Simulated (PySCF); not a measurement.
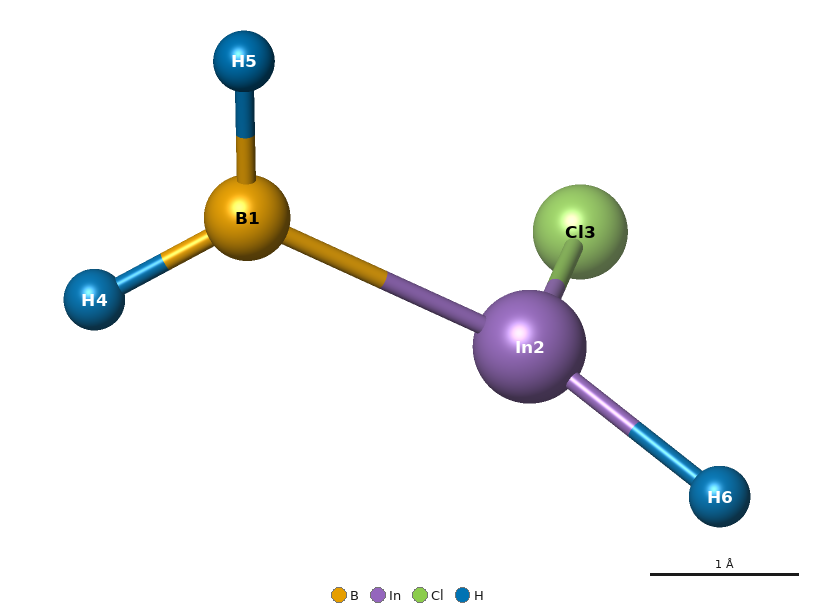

Orthographic view with a scale bar. The computed structure is the end point of a PBE0-D4/def2-TZVP optimisation. No frequency run is at hand to confirm it as a minimum.

Reconstruct the coordinates (Å) as seen: x to the right, y up, z towards the viewer, origin at the mean of the atomic positions.

```xyz
6
BClH3In
B   -1.06   0.39   0.60
In   0.86  -0.48  -0.13
Cl   1.21   0.30  -2.34
H   -2.10  -0.16   0.41
H   -1.08   1.46   1.14
H    2.16  -1.50   0.33
```

The PBE0-D4/def2-TZVP run behind this (6 atoms in its input) took 44 s on 2 threads of Intel Xeon at 2.6 GHz. The host was shared, so the time is rough.
